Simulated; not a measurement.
**Geometry relaxation, with input and output: CH4OSi (charge −1)**

System: CH4OSi, charge −1, multiplicity 2.
Method: PBE0/def2-SVP, UKS.

The geometry comes from this level: PBE0-D4/def2-TZVP. Figures and captions count atoms from 1; the log counts them from 0 in places.

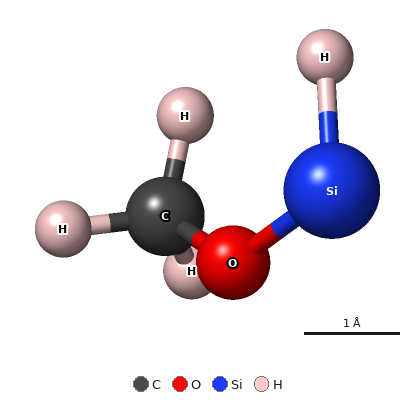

The input geometry (ball-and-stick view, seen at a tilt). Bond lengths as drawn: C–H 1.09 to 1.10 Å, C–O 1.41 Å, H–Si 1.55 Å and O–Si 1.64 Å.

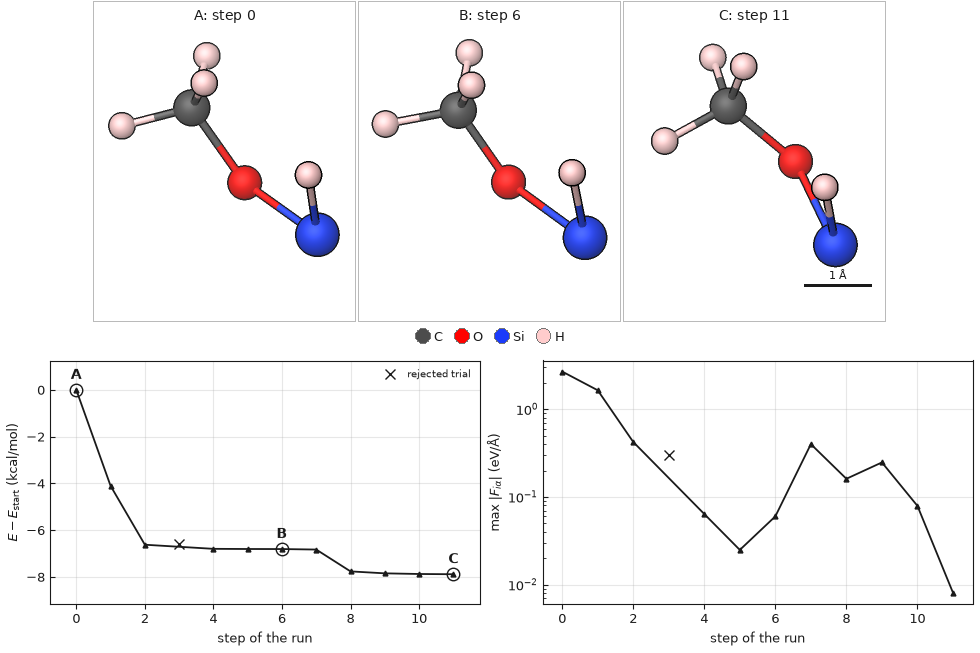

Frames of the relaxation (ball-and-stick view, seen at a tilt) above the curves, on which the letters mark them (the first geometry is step 0 here and step 1 in the log).

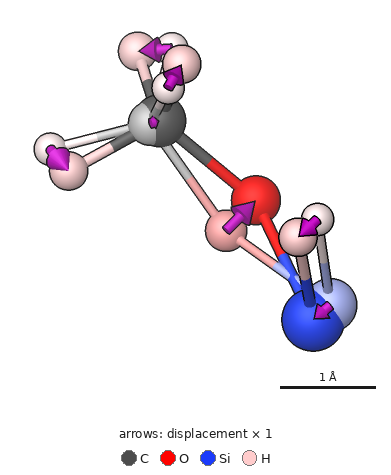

Start (faint) and end (solid) with the displacements as pink arrows, at true length (ball-and-stick view, seen at a tilt). The two geometries are laid on each other by the best rigid fit. The largest move after the best rigid fit is that of O2, 0.47 Å. Largest moves by element: O 0.47 Å, H 0.42 Å, Si 0.24 Å, C 0.11 Å. Among the contacts that change: O2–Si3 1.639 → 1.783 Å, C1–O2 1.410 → 1.366 Å, Si3–H7 1.552 → 1.585 Å, C1–H6 1.092 → 1.119 Å. Among the angles that change: C1–O2–Si3 130.6° → 120.9°, O2–C1–H6 109.2° → 113.7°, H5–C1–H6 109.5° → 105.1°. Over 11 geometry steps the energy falls by 7.88 kcal/mol. The largest force component goes from 2.7 to 0.0081 eV/Å. The line search rejected the trial step at point 3 (counted from 0) and went back. (Atoms are counted from 1 in the order of the input.)

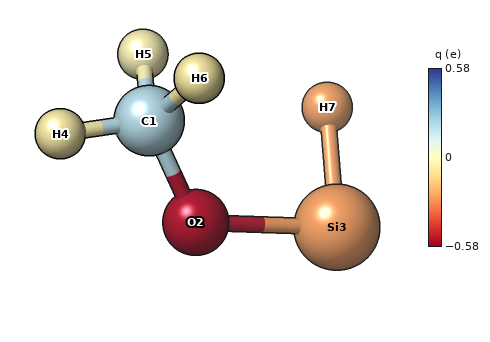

Mulliken charges, as the colour of each atom (ball-and-stick view, seen at a tilt; atoms are numbered from 1 in the order of the input). By element: C +0.20, O −0.55, Si −0.26 and H −0.26 to −0.03 e.

The input that produced these results follows, with the program's output.

The input:
```yaml
crystal:
  periodic: [false, false, false]
  atoms:
    - {symbol: C, position_ang: [-0.512400, 0.485500, -0.338500]}
    - {symbol: O, position_ang: [-0.443200, -0.446500, 0.717600]}
    - {symbol: Si, position_ang: [0.796900, -1.387300, 1.229900]}
    - {symbol: H, position_ang: [-1.296400, 0.180800, -1.035500]}
    - {symbol: H, position_ang: [0.443800, 0.547500, -0.868700]}
    - {symbol: H, position_ang: [-0.769300, 1.467500, 0.065400]}
    - {symbol: H, position_ang: [1.841700, -0.915600, 0.184100]}
basis:
  gaussian:
    orbitals: def2-SVP
total_charge: -1
magnetization:
  spin_polarized: true
  initial_magnetization: 1
hamiltonian:
  xc: {name: PBE0}
relax: {}
```

Command:
```bash
dft run input.yaml --threads 1 --pin off --max-ram 3480MiB --events-out events.jsonl --progress --plain --runs-dir runs
```

The program's output:
```
The last accepted step is kept in runs//last_step.txt (removed where the run ends without a failure and the disk answers)
Functional definition: PBE0
  name "PBE0"
  parameter a = 0.25
  parameter kappa = 0.804
  parameter beta = 0.06672455060314922
  exchange = (1 - a)*pbe_x(kappa = kappa, mu = beta*pi^2/3) + a*exact_x
  correlation = pbe_c(beta = beta)
696 factors; integrals over basis functions are off by at most 3.3e-4 eV
mean field evaluation 1: about -11012.9587 eV, gradient 1.2e1 eV
mean field evaluation 2: about -11013.1244 eV, gradient 1.4e1 eV
mean field evaluation 4: about -11013.8754 eV, gradient 6.0e-1 eV
mean field evaluation 8: about -11013.8914 eV, gradient 2.3e-2 eV
mean field evaluation 16: about -11013.8914 eV, gradient 2.7e-5 eV
mean field -11013.89144784 eV, -404.7530452242 hartree, gradient 2.7e-5 eV, S^2 0.756034; 0 other end points of the search recorded, 0 dependent functions left out
the calculation of the forces begins
reference -11013.89146964 eV, -404.7530460254 hartree; 17, 16 occupied and 49, 50 virtual orbitals, 696 factors
relax step   1: F+E_penalty+E_count = -11013.89144784 eV  Δ(F+E_penalty+E_count) = +0.000e0 eV  max|allowed force component| = 2.685e0 eV/Å  Δτ_max = 0.0000 Å  (29 SCF iters, accepted)
these checks for a lower state are left out or cut short: starts, cluster_reference, orbital_swaps, neighbouring_geometries, increment
696 factors; integrals over basis functions are off by at most 3.4e-4 eV
mean field -11014.06934792 eV, -404.7595829317 hartree, gradient 6.6e-5 eV, S^2 0.756070; 0 other end points of the search recorded, 0 dependent functions left out
[... from here on the field's lines of each further geometry are left out, up to the last ...]
relax step   2: F+E_penalty+E_count = -11014.06934792 eV  Δ(F+E_penalty+E_count) = -1.779e-1 eV  max|allowed force component| = 1.643e0 eV/Å  Δτ_max = 0.0351 Å  (29 SCF iters, accepted)
relax step   3: F+E_penalty+E_count = -11014.17846560 eV  Δ(F+E_penalty+E_count) = -1.091e-1 eV  max|allowed force component| = 4.228e-1 eV/Å  Δτ_max = 0.0494 Å  (31 SCF iters, accepted)
relax step   4: F+E_penalty+E_count = -11014.17630920 eV  Δ(F+E_penalty+E_count) = +2.156e-3 eV  max|allowed force component| = 2.995e-1 eV/Å  Δτ_max = 0.0549 Å  (29 SCF iters, rejected (line search))
relax step   5: F+E_penalty+E_count = -11014.18610463 eV  Δ(F+E_penalty+E_count) = -7.639e-3 eV  max|allowed force component| = 6.382e-2 eV/Å  Δτ_max = 0.0191 Å  (27 SCF iters, accepted)
relax step   6: F+E_penalty+E_count = -11014.18639587 eV  Δ(F+E_penalty+E_count) = -2.912e-4 eV  max|allowed force component| = 2.488e-2 eV/Å  Δτ_max = 0.0056 Å  (26 SCF iters, accepted)
relax step   7: F+E_penalty+E_count = -11014.18651029 eV  Δ(F+E_penalty+E_count) = -1.144e-4 eV  max|allowed force component| = 6.007e-2 eV/Å  Δτ_max = 0.0187 Å  (29 SCF iters, accepted)
relax step   8: F+E_penalty+E_count = -11014.18742511 eV  Δ(F+E_penalty+E_count) = -9.148e-4 eV  max|allowed force component| = 3.995e-1 eV/Å  Δτ_max = 0.1956 Å  (34 SCF iters, accepted)
relax step   9: F+E_penalty+E_count = -11014.22793873 eV  Δ(F+E_penalty+E_count) = -4.051e-2 eV  max|allowed force component| = 1.610e-1 eV/Å  Δτ_max = 0.1995 Å  (31 SCF iters, accepted)
relax step  10: F+E_penalty+E_count = -11014.23154733 eV  Δ(F+E_penalty+E_count) = -3.609e-3 eV  max|allowed force component| = 2.473e-1 eV/Å  Δτ_max = 0.1155 Å  (33 SCF iters, accepted)
relax step  11: F+E_penalty+E_count = -11014.23276590 eV  Δ(F+E_penalty+E_count) = -1.219e-3 eV  max|allowed force component| = 7.904e-2 eV/Å  Δτ_max = 0.0256 Å  (30 SCF iters, accepted)
the calculation of the forces begins
reference -11014.23324128 eV, -404.7656059016 hartree; 17, 16 occupied and 49, 50 virtual orbitals, 696 factors
relax step  12: F+E_penalty+E_count = -11014.23321884 eV  Δ(F+E_penalty+E_count) = -4.529e-4 eV  max|allowed force component| = 8.102e-3 eV/Å  Δτ_max = 0.0134 Å  (27 SCF iters, accepted)
696 factors; integrals over basis functions are off by at most 3.2e-4 eV
mean field evaluation 96: about -11014.2332 eV, gradient 3.0e-4 eV
mean field -11014.23321884 eV, -404.7656050770 hartree, gradient 1.7e-5 eV, S^2 0.756274; 1 other end points of the search recorded, 0 dependent functions left out
the calculation of the forces begins
reference -11014.23324128 eV, -404.7656059016 hartree; 17, 16 occupied and 49, 50 virtual orbitals, 696 factors
Total energy: -11014.23324128 eV, -404.7656059016 hartree
Atom 0 at    -0.536235     0.383643    -0.371547 Å, force    -0.008102     0.005378    -0.006808 eV/Å
Atom 1 at    -0.569280    -0.737962     0.408031 Å, force    -0.005288    -0.007100     0.006509 eV/Å
Atom 2 at     0.832193    -1.197945     1.408884 Å, force     0.001160    -0.001022    -0.001584 eV/Å
Atom 3 at    -1.488253     0.504153    -0.939154 Å, force     0.001692    -0.002540     0.002006 eV/Å
Atom 4 at     0.289375     0.375374    -1.123944 Å, force     0.003429     0.001928    -0.006513 eV/Å
Atom 5 at    -0.394263     1.330364     0.207415 Å, force     0.001696     0.004843     0.002888 eV/Å
Atom 6 at     1.927562    -0.725727     0.364616 Å, force     0.005414    -0.001485     0.003503 eV/Å
Dipole moment:    -0.441877     0.512489    -0.581672 e Å
```

Trajectory as extended XYZ (Å, eV, eV/Å), 12 frames, from step=1 to step=12:
```
7
Properties=species:S:1:pos:R:3:forces:R:3 step=1 energy=-11013.89145
C    -0.5124    0.4855   -0.3385    0.1582  -1.5456   1.7343
O    -0.4432   -0.4465    0.7176   -2.6738   2.6852  -1.8745
Si    0.7969   -1.3873    1.2299    2.2352  -2.0680   1.3593
H    -1.2964    0.1808   -1.0355   -0.3718   0.0241  -0.5354
H     0.4438    0.5475   -0.8687    0.3812   0.0963  -0.2946
H    -0.7693    1.4675    0.0654   -0.1181   0.6404  -0.0086
H     1.8417   -0.9156    0.1841    0.3892   0.1676  -0.3805
7
Properties=species:S:1:pos:R:3:forces:R:3 step=2 energy=-11014.06935
C    -0.5238    0.4769   -0.3230    0.1761  -0.9000   0.9686
O    -0.4685   -0.4394    0.7210   -1.6427   1.6271  -1.1257
Si    0.8115   -1.4015    1.2398    1.4835  -1.2131   0.7169
H    -1.3034    0.1931   -1.0542   -0.1363   0.0495  -0.2312
H     0.4444    0.5346   -0.8538    0.1181   0.0916  -0.1635
H    -0.7735    1.4866    0.0527   -0.0479   0.2645  -0.0475
H     1.8744   -0.9183    0.1717    0.0494   0.0803  -0.1176
7
Properties=species:S:1:pos:R:3:forces:R:3 step=3 energy=-11014.17847
C    -0.5222    0.4572   -0.3009    0.0322   0.0492  -0.0727
O    -0.4999   -0.4327    0.7270   -0.4228   0.1450   0.0279
Si    0.8433   -1.4322    1.2617    0.3976  -0.1070  -0.0616
H    -1.2937    0.2085   -1.0708   -0.0094  -0.0220  -0.0106
H     0.4493    0.5216   -0.8410    0.0257   0.0027  -0.0156
H    -0.7656    1.4963    0.0320    0.0059   0.0158   0.0211
H     1.8499   -0.8868    0.1463   -0.0291  -0.0837   0.1115
7
Properties=species:S:1:pos:R:3:forces:R:3 step=4 energy=-11014.17631 accepted=F
C    -0.5318    0.4589   -0.2985   -0.0069   0.1210  -0.1390
O    -0.5288   -0.4283    0.7343   -0.0310   0.0797  -0.0821
Si    0.8463   -1.4143    1.2404    0.2643  -0.2995   0.2280
H    -1.2976    0.2111   -1.0740   -0.0205   0.0051  -0.0159
H     0.4438    0.5172   -0.8337   -0.0187  -0.0105   0.0212
H    -0.7681    1.5004    0.0312   -0.0123   0.0237  -0.0001
H     1.8973   -0.9132    0.1547   -0.1749   0.0806  -0.0122
7
Properties=species:S:1:pos:R:3:forces:R:3 step=5 energy=-11014.18611
C    -0.5273    0.4587   -0.3006    0.0143   0.0258  -0.0360
O    -0.5172   -0.4311    0.7319   -0.0466   0.0245  -0.0100
Si    0.8568   -1.4320    1.2563    0.0638  -0.0151  -0.0106
H    -1.2959    0.2124   -1.0756    0.0014  -0.0107   0.0118
H     0.4464    0.5203   -0.8389    0.0012  -0.0118   0.0130
H    -0.7663    1.5010    0.0292    0.0021  -0.0100   0.0117
H     1.8646   -0.8975    0.1520   -0.0362  -0.0028   0.0200
7
Properties=species:S:1:pos:R:3:forces:R:3 step=6 energy=-11014.18640
C    -0.5267    0.4585   -0.3008    0.0068   0.0195  -0.0249
O    -0.5197   -0.4309    0.7318   -0.0026  -0.0192   0.0197
Si    0.8588   -1.4315    1.2555    0.0061   0.0036  -0.0048
H    -1.2950    0.2119   -1.0758    0.0016  -0.0004   0.0029
H     0.4481    0.5176   -0.8370   -0.0001  -0.0044   0.0050
H    -0.7646    1.5007    0.0298    0.0014  -0.0025   0.0003
H     1.8601   -0.8943    0.1508   -0.0131   0.0034   0.0017
7
Properties=species:S:1:pos:R:3:forces:R:3 step=7 energy=-11014.18651
C    -0.5275    0.4547   -0.3018    0.0099   0.0240  -0.0219
O    -0.5252   -0.4457    0.7217   -0.0598   0.0198  -0.0227
Si    0.8614   -1.4187    1.2633    0.0601  -0.0278   0.0197
H    -1.2999    0.2244   -1.0768   -0.0176  -0.0163   0.0075
H     0.4453    0.5084   -0.8401    0.0259  -0.0039  -0.0083
H    -0.7523    1.4969    0.0369   -0.0019   0.0051   0.0193
H     1.8592   -0.8881    0.1511   -0.0165  -0.0009   0.0064
7
Properties=species:S:1:pos:R:3:forces:R:3 step=8 energy=-11014.18743
C    -0.5357    0.4160   -0.3133   -0.2207   0.0114   0.0899
O    -0.5857   -0.5987    0.6160   -0.0701   0.3995  -0.3723
Si    0.8929   -1.2879    1.3442    0.0131   0.0652  -0.0529
H    -1.3512    0.3536   -1.0871    0.1033  -0.1323   0.3231
H     0.4186    0.4113   -0.8724    0.1870   0.0395  -0.1624
H    -0.6230    1.4579    0.1119    0.0080  -0.3117   0.0706
H     1.8453   -0.8203    0.1550   -0.0206  -0.0717   0.1039
7
Properties=species:S:1:pos:R:3:forces:R:3 step=9 energy=-11014.22794
C    -0.5410    0.4029   -0.3630    0.1357  -0.1463   0.1610
O    -0.5589   -0.6985    0.4453   -0.0639  -0.0999   0.0859
Si    0.8603   -1.1796    1.4162   -0.0913   0.0433  -0.0623
H    -1.4565    0.4549   -0.9887   -0.1012  -0.0041  -0.0942
H     0.3359    0.4105   -1.0515    0.0128   0.0882  -0.0797
H    -0.4962    1.3649    0.2016    0.0496   0.1034  -0.0023
H     1.9175   -0.8232    0.2944    0.0583   0.0153  -0.0084
7
Properties=species:S:1:pos:R:3:forces:R:3 step=10 energy=-11014.23155
C    -0.5369    0.3849   -0.3666   -0.0095   0.2473  -0.1618
O    -0.5724   -0.7210    0.4252    0.0024  -0.1541   0.0800
Si    0.8354   -1.2158    1.3977    0.0340  -0.0051   0.0375
H    -1.4859    0.4916   -0.9481    0.0807   0.0036   0.0385
H     0.2999    0.3734   -1.1118   -0.0752   0.0030   0.0555
H    -0.4090    1.3466    0.1997   -0.0053  -0.0913  -0.0481
H     1.9302   -0.7277    0.3582   -0.0271  -0.0034  -0.0016
7
Properties=species:S:1:pos:R:3:forces:R:3 step=11 energy=-11014.23277
C    -0.5373    0.3852   -0.3716   -0.0059   0.0676  -0.0344
O    -0.5646   -0.7358    0.4067    0.0004  -0.0504   0.0688
Si    0.8351   -1.1973    1.4154   -0.0262   0.0386  -0.0790
H    -1.4903    0.5007   -0.9422    0.0479  -0.0094   0.0296
H     0.2902    0.3821   -1.1236   -0.0146   0.0072   0.0102
H    -0.4024    1.3355    0.2074   -0.0034  -0.0446  -0.0234
H     1.9304   -0.7386    0.3622    0.0018  -0.0089   0.0283
7
Properties=species:S:1:pos:R:3:forces:R:3 step=12 energy=-11014.23322
C    -0.5362    0.3836   -0.3715   -0.0081   0.0054  -0.0068
O    -0.5693   -0.7380    0.4080   -0.0053  -0.0071   0.0065
Si    0.8322   -1.1979    1.4089    0.0012  -0.0010  -0.0016
H    -1.4883    0.5042   -0.9392    0.0017  -0.0025   0.0020
H     0.2894    0.3754   -1.1239    0.0034   0.0019  -0.0065
H    -0.3943    1.3304    0.2074    0.0017   0.0048   0.0029
H     1.9276   -0.7257    0.3646    0.0054  -0.0015   0.0035
```

Key numbers:

- outcome: converged
- total energy: −404.765606 hartree
- basis functions: 66
- largest force: 0.012 eV/Å
- ⟨S²⟩: 0.756
- SCF solution under orbital rotations: stable
- hardware: 1 thread of Intel Xeon (Granite Rapids), 32 GiB of memory available, shared host
- wall time: 19 s
- peak memory: 0.17 GiB
